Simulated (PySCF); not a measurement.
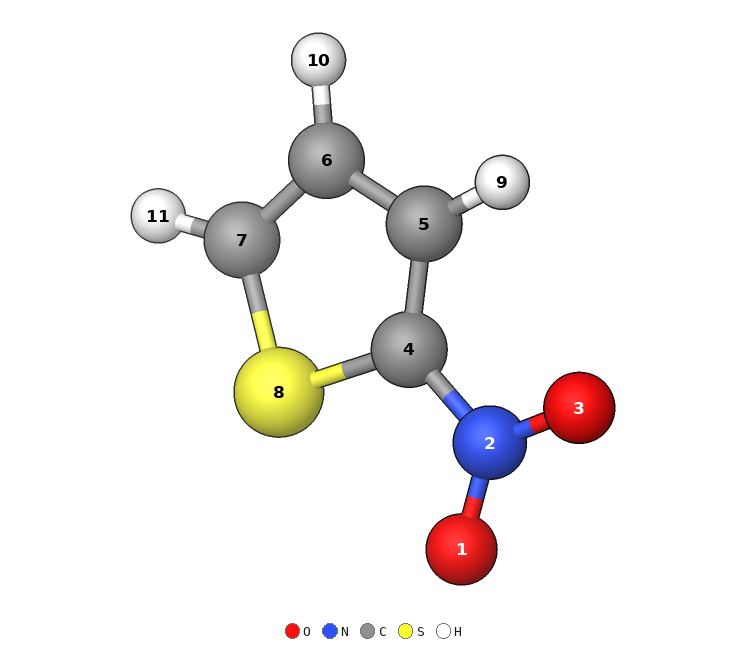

Atoms carry their numbers in the input. The computed structure is the end point of a PBE0-D3(BJ)/def2-SVP optimisation. No frequency run is at hand to confirm it as a minimum.

Which atoms are bonded, and how long are the bonds?

| bond | length (Å) | order |
| --- | --- | --- |
| O1–N2 | 1.215 | delocalised |
| N2–O3 | 1.211 | delocalised |
| N2–C4 | 1.436 | single |
| C4–C5 | 1.372 | aromatic |
| C4–S8 | 1.720 | aromatic |
| C5–C6 | 1.416 | aromatic |
| C5–H9 | 1.089 | single |
| C6–C7 | 1.376 | aromatic |
| C6–H10 | 1.090 | single |
| C7–S8 | 1.712 | aromatic |
| C7–H11 | 1.090 | single |

The PBE0-D3(BJ)/def2-SVP geometry optimisation behind this (11 atoms in its input) took 2 min (wall time) on one thread of Intel Xeon Platinum 8259CL, with a peak memory of 0.51 GiB. The host was shared with other jobs.
